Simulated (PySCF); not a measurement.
**Atomic calculation for Fe⁺**

System: Fe⁺, configuration 1s2 2s2 2p6 3s2 3p6 3d5 4s1 5s1, multiplicity 8.
Method: unrestricted PBE, aug-cc-pVTZ, non-relativistic, point nucleus (PySCF).

The input:
```python
from pyscf import gto, scf, dft, mp, cc
import basis_set_exchange as bse
mol = gto.M(atom="Fe 0 0 0", charge=1, spin=7, symmetry="D2h",
            basis=gto.basis.parse(bse.get_basis("aug-cc-pVTZ", elements=["Fe"], fmt="nwchem")))
mf = dft.UKS(mol, xc="PBE")
mf.irrep_nelec = {'Ag': (7, 3), 'B1g': (1, 0), 'B2g': (1, 0), 'B3g': (1, 0), 'B1u': (2, 2), 'B2u': (2, 2), 'B3u': (2, 2)}
mf.kernel()
```

The script is an equivalent of what the driver set up; the driver started from orbitals of its own, so the log can be shorter than this script's would be, and it computed the properties (radii, ⟨L²⟩, response) afterwards. It held the occupations shell by shell, which the script's counts by irreducible representation don't always enforce.

The program's output (extracts):
```
damping factor = 0
level_shift factor = 0
DIIS = <class 'pyscf.scf.diis.CDIIS'>
diis_start_cycle = 1
diis_space = 10
diis_damp = 0
SCF conv_tol = 1e-09
SCF conv_tol_grad = None
number electrons alpha = 16  beta = 9
XC functionals = PBE
    J. P. Perdew, K. Burke, and M. Ernzerhof.,  Phys. Rev. Lett. 77, 3865 (1996)
    J. P. Perdew, K. Burke, and M. Ernzerhof.,  Phys. Rev. Lett. 78, 1396 (1997)
    J. P. Perdew, K. Burke, and M. Ernzerhof.,  Phys. Rev. Lett. 77, 3865 (1996)
    J. P. Perdew, K. Burke, and M. Ernzerhof.,  Phys. Rev. Lett. 78, 1396 (1997)
cycle= 1 E= -1262.64736941693  delta_E= -0.0119  |g|= 0.0543  |ddm|= 1.21
cycle= 2 E= -1262.64725736617  delta_E= 0.000112  |g|= 0.0624  |ddm|= 0.379
cycle= 3 E= -1262.6479194422  delta_E= -0.000662  |g|= 0.000775  |ddm|= 0.138
cycle= 4 E= -1262.64791964297  delta_E= -2.01e-07  |g|= 0.000192  |ddm|= 0.0126
cycle= 5 E= -1262.64791965113  delta_E= -8.16e-09  |g|= 4.46e-06  |ddm|= 0.00248
cycle= 6 E= -1262.64791965113  delta_E= -2.73e-12  |g|= 3.67e-07  |ddm|= 0.000176
converged SCF energy = -1262.64791965113  <S^2> = 15.750253  2S+1 = 8.0000632
```

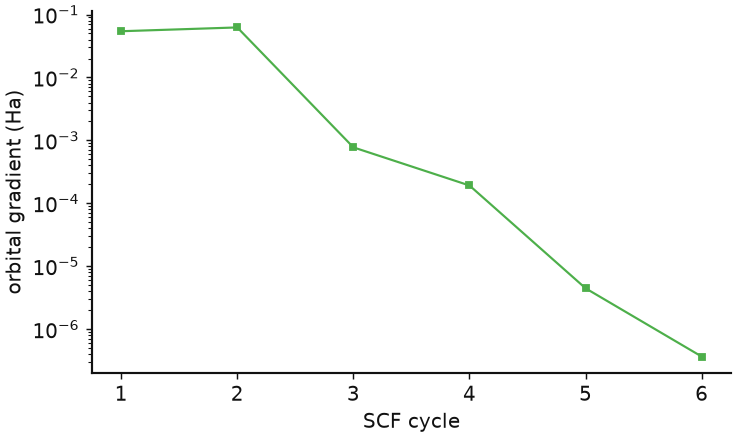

Figure 1. Convergence: orbital gradient against the SCF cycle. The residual falls almost steadily, with no more than small rises or pauses. It goes from 0.054 to 3.7×10⁻⁷ in 6 steps.

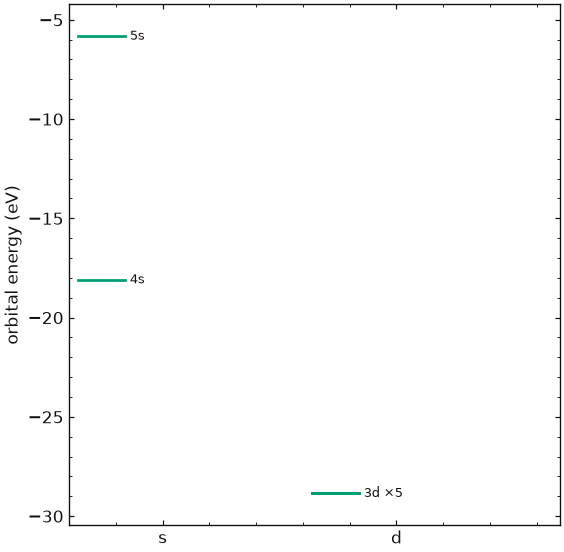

Figure 2. Orbital energies of the mean field, from the top down to −28.8 eV, by angular momentum, α spin at the left of each column and β at the right; ×n counts the orbitals under one label. Empty levels that the record names by l alone aren't drawn. The highest filled orbital is 5s α at −5.84 eV, the lowest empty one d β at −23.1 eV.

Key numbers:

| quantity | value |
| --- | --- |
| outcome | converged |
| total energy | −1262.6479 hartree |
| kinetic energy | 1261.2584 hartree |
| ⟨S²⟩ | 15.750 |
| SCF iterations | 6 |
| hardware | 1 CPU thread, shared host |
| CPU time | 2.1 s (integrals apart) |

Notes:

The driver held the occupations shell by shell, and empty p levels lie below the filled 5s. This is not the ground configuration of the species.
